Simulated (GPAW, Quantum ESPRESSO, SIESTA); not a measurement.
## diamond Ge: pressure against volume, fitted and tested on a withheld row

System: diamond Ge, 2 Ge in the cell, space group Fd-3m.

Method: Kohn-Sham DFT, PBE, GBRV 1.5 ultrasoft pseudopotentials, plane waves (Quantum ESPRESSO 7.5). Settings shared by all rows: setting pp gbrv-pbe-1.5, setting xc PBE, setting ecut 45, setting ecutrho 270, setting stress on, setting alpha 0.7, setting mix plain, setting width 0.01, setting sym 1, setting ε 1.00e-8, setting k (7, 7, 7), 7×7×7 k-mesh.

Each row is one run; the cell is scaled evenly and the fractional positions agree within 0.0002.

The table, with one value held back (times on 2 MPI ranks of Arm Neoverse V2, shared host):

| volume (Å³/atom) | pressure (GPa) | time |
| --- | --- | --- |
| 21.977 | 5.619 | 3.3 s |
| 22.455 | 3.823 | 4.5 s |
| 22.932 | 2.413 | 4.5 s |
| 23.41 | ? | 4.7 s |
| 23.888 | -0.278 | 4.9 s |
| 24.366 | -1.355 | 5.2 s |
| 24.843 | -2.313 | 5.2 s |
| 25.321 | -3.198 | 5.3 s |
| 25.799 | -3.994 | 5.3 s |

Choose a law, fit it, and give the withheld pressure (volume = 23.41 Å³/atom).

**Law.** The bulk modulus is B = −dP/d ln V, and it changes with volume, so the pressure is fitted as a parabola in u = ln(V/23.888). In symbols, P = c0 + c1 u + c2 u², with pressure in GPa.

**Fit.** Least squares on 8 rows gives c0 = -0.24925, c1 = -58.7001 and c2 = 134.598.

| volume (Å³/atom) | u | computed | fit | computed − fit |
| --- | --- | --- | --- | --- |
| 21.977 | -0.08338 | 5.619 | 5.5809 | 0.0381 |
| 22.455 | -0.061863 | 3.823 | 3.8972 | -0.0742 |
| 22.932 | -0.040843 | 2.413 | 2.3728 | 0.0402 |
| 23.888 | 0 | -0.278 | -0.2492 | -0.0288 |
| 24.366 | 0.019812 | -1.355 | -1.3594 | 0.0044 |
| 24.843 | 0.0392 | -2.313 | -2.3435 | 0.0305 |
| 25.321 | 0.058258 | -3.198 | -3.2122 | 0.0142 |
| 25.799 | 0.076959 | -3.994 | -3.9696 | -0.0244 |

At V = 23.888, where u = 0, the slope gives B = −dP/d ln V = 58.7 GPa. The fit crosses zero pressure at u = -0.00421, V = 23.79 Å³/atom.

**Prediction.** At volume = 23.41 Å³/atom, u = -0.020213, so the law predicts 0.9922 GPa. The computed value is 0.988 GPa, 0.0042 below the prediction. The row lies between fitted rows, so this is an interpolation. The miss is smaller than the rms residual of the fit, 0.0373.

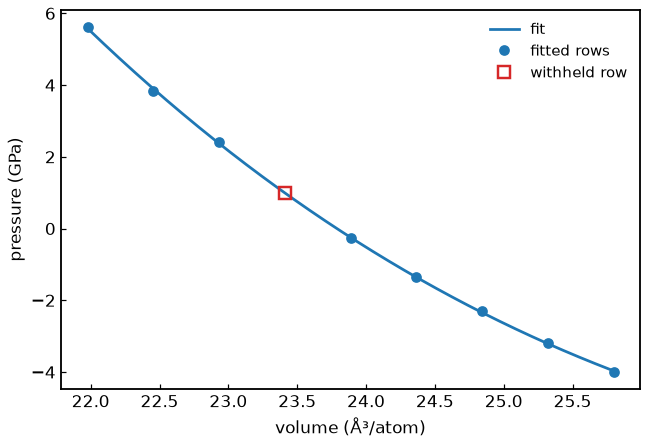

The rows, the fitted law and the withheld row.

[Hosts, paths, dates, database ids (printed as entryN), source tags and the programs' standing remarks are cut or masked in the printed files.]
